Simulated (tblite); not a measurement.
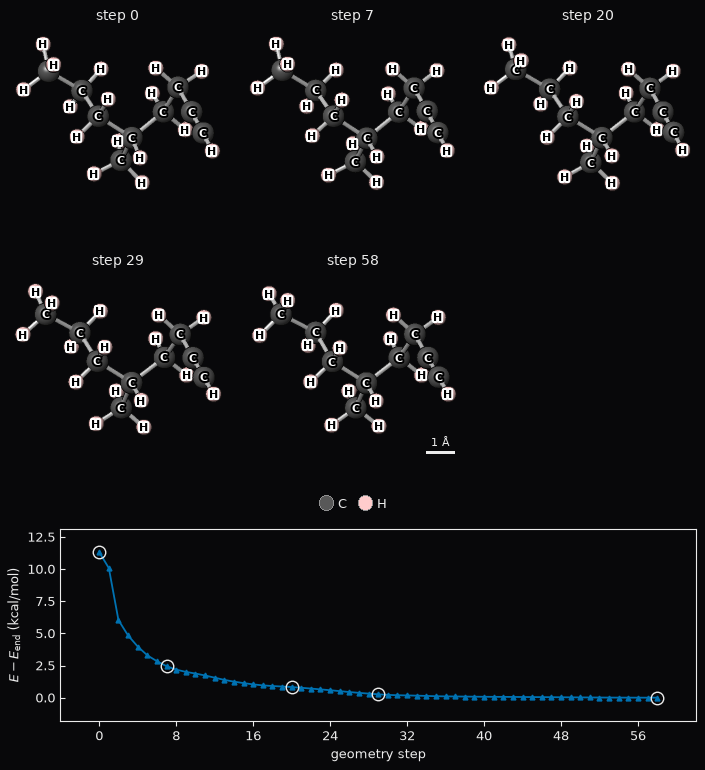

Frames of a relaxation of C₉H₁₆, marked on the history of the run. A ball-and-stick model, seen from a free direction.

All numbers below come from GFN2-xTB geometry optimisation, gas phase in tblite. 

> Describe the path.

After 58 geometry steps the energy has fallen by 11.3 kcal/mol. An H atom moves most after the best rigid fit: 0.37 Å. By element the largest moves are H 0.37 Å, C 0.13 Å. Among the contacts that change: C–H 1.127 → 1.091 Å, C–C 1.499 → 1.528 Å, C–C 1.222 → 1.197 Å, C–C 1.519 → 1.536 Å. Among the angles between lasting bonds that change: C–C–H 114.1° → 107.4°, C–C–H 114.8° → 110.2°, H–C–H 112.6° → 108.0°. Among other motions, groups turn about C–C by about 25°. From step 0 to 7: an H atom moves most (0.10 Å), energy −8.88 kcal/mol. From step 7 to 20: an H atom moves most (0.13 Å), energy −1.62 kcal/mol. From step 20 to 29: H atoms move most (0.14 Å), energy −0.56 kcal/mol. From step 29 to 58: an H atom moves most (0.11 Å), energy −0.26 kcal/mol.

```json
{"step": "0", "E − E(0), kcal/mol": "0.00"}
{"step": "1", "E − E(0), kcal/mol": "-1.25"}
{"step": "2", "E − E(0), kcal/mol": "-5.30"}
{"step": "3", "E − E(0), kcal/mol": "-6.49"}
{"step": "4", "E − E(0), kcal/mol": "-7.35"}
{"step": "5", "E − E(0), kcal/mol": "-8.03"}
{"step": "6", "E − E(0), kcal/mol": "-8.49"}
{"step": "7", "E − E(0), kcal/mol": "-8.88"}
{"step": "8", "E − E(0), kcal/mol": "-9.14"}
{"step": "9", "E − E(0), kcal/mol": "-9.32"}
{"step": "10", "E − E(0), kcal/mol": "-9.45"}
{"step": "13", "E − E(0), kcal/mol": "-9.94"}
{"step": "15", "E − E(0), kcal/mol": "-10.19"}
{"step": "18", "E − E(0), kcal/mol": "-10.42"}
{"step": "20", "E − E(0), kcal/mol": "-10.50"}
{"step": "23", "E − E(0), kcal/mol": "-10.68"}
{"step": "25", "E − E(0), kcal/mol": "-10.81"}
{"step": "28", "E − E(0), kcal/mol": "-11.01"}
{"step": "30", "E − E(0), kcal/mol": "-11.11"}
{"step": "33", "E − E(0), kcal/mol": "-11.16"}
{"step": "35", "E − E(0), kcal/mol": "-11.21"}
{"step": "38", "E − E(0), kcal/mol": "-11.24"}
{"step": "40", "E − E(0), kcal/mol": "-11.25"}
{"step": "43", "E − E(0), kcal/mol": "-11.26"}
{"step": "45", "E − E(0), kcal/mol": "-11.28"}
{"step": "48", "E − E(0), kcal/mol": "-11.29"}
{"step": "50", "E − E(0), kcal/mol": "-11.30"}
{"step": "53", "E − E(0), kcal/mol": "-11.31"}
{"step": "55", "E − E(0), kcal/mol": "-11.32"}
{"step": "58", "E − E(0), kcal/mol": "-11.32"}
```

Time and hardware: the GFN2-xTB geometry optimisation behind this (25 atoms in its input) needed 0.47 s of wall time on one thread of Arm Neoverse V1, with a peak memory of 0.18 GiB. The host was shared with other jobs.
